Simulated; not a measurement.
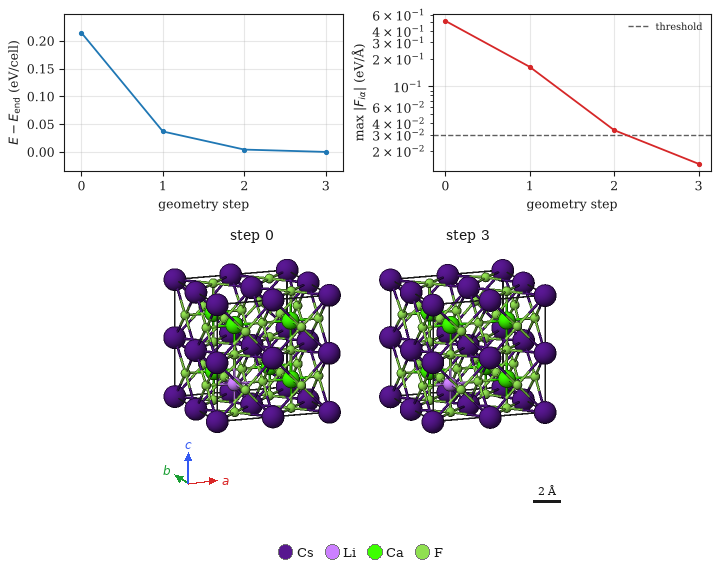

First and last geometry of a relaxation of a defect cell of composition Cs8LiCa6F24, with the history of the run. The picture is a ball-and-stick view of the cell of the calculation, seen slightly off an axis.

The calculation used an electronic-structure code, DFT, PBEsol, PAW, plane waves.

The input:
```yaml
crystal:
  lattice:
    - [8.988828, 0.000000, 0.000000]
    - [0.000000, 8.988828, 0.000000]
    - [0.000000, 0.000000, 8.988828]
  atoms:
    - { symbol: Cs, position: [0.000013, 0.997466, 0.998809] }
    - { symbol: Cs, position: [0.999298, 0.001148, 0.501809] }
    - { symbol: Cs, position: [0.998996, 0.498818, 0.997600] }
    - { symbol: Cs, position: [0.997483, 0.501943, 0.499646] }
    - { symbol: Cs, position: [0.498506, 0.001946, 0.998450] }
    - { symbol: Cs, position: [0.496540, 0.000935, 0.500751] }
    - { symbol: Cs, position: [0.497319, 0.504049, 0.996603] }
    - { symbol: Cs, position: [0.499251, 0.497166, 0.501627] }
    - { symbol: Li, position: [0.247022, 0.247904, 0.248538], spin: 0.077 }
    - { symbol: Ca, position: [0.249659, 0.252459, 0.750093] }
    - { symbol: Ca, position: [0.253808, 0.752249, 0.248811] }
    - { symbol: Ca, position: [0.249149, 0.749597, 0.747334] }
    - { symbol: Ca, position: [0.751383, 0.246193, 0.247442] }
    - { symbol: Ca, position: [0.747405, 0.247775, 0.748316] }
    - { symbol: Ca, position: [0.751858, 0.747645, 0.250516] }
    - { symbol: F, position: [0.250783, 0.249285, 0.005531], spin: 0.077 }
    - { symbol: F, position: [0.248216, 0.249125, 0.498094], spin: 0.077 }
    - { symbol: F, position: [0.249678, 0.752435, 0.000926] }
    - { symbol: F, position: [0.248588, 0.749679, 0.498837] }
    - { symbol: F, position: [0.753933, 0.249506, 0.001396] }
    - { symbol: F, position: [0.749775, 0.245917, 0.498503] }
    - { symbol: F, position: [0.748633, 0.749444, 0.000422], spin: 0.077 }
    - { symbol: F, position: [0.748651, 0.747485, 0.500545], spin: 0.077 }
    - { symbol: F, position: [0.997039, 0.249654, 0.255440], spin: 0.077 }
    - { symbol: F, position: [0.998323, 0.248176, 0.748980] }
    - { symbol: F, position: [0.001051, 0.748057, 0.251367] }
    - { symbol: F, position: [0.999260, 0.751502, 0.747752], spin: 0.077 }
    - { symbol: F, position: [0.501847, 0.249568, 0.251140], spin: 0.077 }
    - { symbol: F, position: [0.499353, 0.248001, 0.751250] }
    - { symbol: F, position: [0.503803, 0.746701, 0.249401] }
    - { symbol: F, position: [0.500734, 0.747267, 0.752965], spin: 0.077 }
    - { symbol: F, position: [0.252309, 0.000822, 0.248295], spin: 0.077 }
    - { symbol: F, position: [0.253807, 0.000496, 0.747172] }
    - { symbol: F, position: [0.251520, 0.501387, 0.252649], spin: 0.077 }
    - { symbol: F, position: [0.254073, 0.494961, 0.751557] }
    - { symbol: F, position: [0.748932, 0.000903, 0.247697] }
    - { symbol: F, position: [0.750797, 0.001730, 0.746661], spin: 0.077 }
    - { symbol: F, position: [0.750730, 0.498866, 0.248007] }
    - { symbol: F, position: [0.751433, 0.497180, 0.752790], spin: 0.077 }
  symmetry: { detect: false }
kpoints:
  mp_grid: { grid: [1, 1, 1], shift: [0.25, 0.25, 0.25] }
hamiltonian:
  xc: pbesol
magnetization:
  spin_polarized: true
  initial_magnetization: 1
  spin_locking: { lock_magnetization: hard }
scf:
  occupations: { method: fermi_dirac, width: 0.01 }
relax:
  f_tol: 0.03
  max_steps: 80
  escape_saddle: false
  adjacent_minimum: "off"
output:
  forces: true
  eigenvalues: true
  populations: true
```

Launched with:
```bash
dft run in.yaml --threads 8 --pin off --max-ram 118750MiB --runs-dir r --events-out ev --progress --plain --backend cuda --devices 0, --max-vram 170GiB
```

**Did the run converge, and what did it change?**

It converged. Over 3 geometry steps the energy falls by 0.215 eV per cell of the calculation. The largest force component goes from 0.51 to 0.015 eV/Å. The largest moves, 0.10 Å, are those of Cs5 and F27. F27 goes along [3 0 1]. By element the largest moves are F 0.10 Å, Cs 0.10 Å, Ca 0.04 Å, Li 0.04 Å. The cell stays as it was. Among the contacts that change: Cs5–F16 3.147 → 3.265 Å, Ca12–F31 2.262 → 2.163 Å, Cs5–F32 3.153 → 3.252 Å, Cs6–F23 3.213 → 3.124 Å. Bond angles that change, for instance: Cs2–F27–Cs3 179.9° → 175.0°, Cs8–F39–Ca14 88.6° → 92.7°, Cs6–F31–Ca12 88.0° → 92.1°. The program noted that the starting moments weren't kept.

Timing: the PBEsol relaxation behind this (39 atoms in its input) needed 6.8 s on one NVIDIA GB200 GPU, with 8 threads of Arm Neoverse V2. The host was shared with other jobs. The program was a development build.
